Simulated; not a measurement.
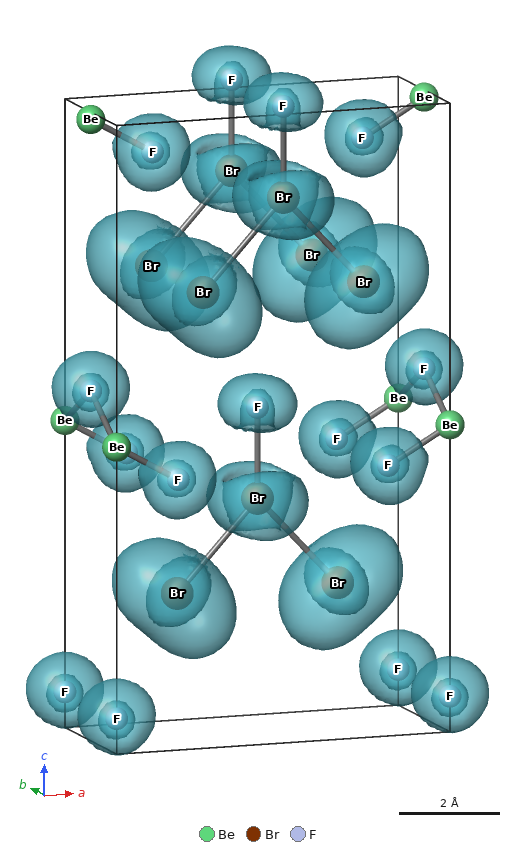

*BeBr$_{3}$F$_{4}$. Isosurface of the electron localisation function at 0.75 (cyan), seen slightly off an axis. Only the valence region is drawn (cores and ρ < 0.01 e/Å³ removed). Sticks mark near contacts.*

Space group Amm2; a cell that goes back to a database of computed crystals (as listed there, or changed since), not necessarily the ambient phase; a generated structure, not necessarily the stable one; computed without spin polarisation.

Theory: DFT PBE, scalar-relativistic, plane waves, PAW.

Core electrons are frozen (PAW), and the valence fields are smoothed inside the atomic spheres.

### Describe the localisation domains.

At this value the surface marks out six regions wrapped around Br (the valence shell of each) and eight regions wrapped around F (the valence shell of each), counted in one cell of 16 atoms. Any copies at cell faces, edges or corners count once. Profiles from the grid: Be–F (1.51 Å): the ELF peaks at about 0.80 in the valence shell of F, 0.6 Å from its nucleus, and is about 0.80 at the midpoint. Br–F (1.85 Å): the ELF peaks at about 0.70 in the valence shell of F, 0.5 Å from its nucleus, and drops to about 0.50 between the two atoms.

Run time: the PBE single point behind this (8 atoms in its input) took 4.5 min on one thread of Arm Neoverse V2, with a peak memory of 1 GiB. Launch command: `dft run input.yaml --threads 1 --pin off --max-ram 2560MiB --backend cpu --events-out ev --progress --plain --runs-dir out`. The host was shared, and the program was a development build.
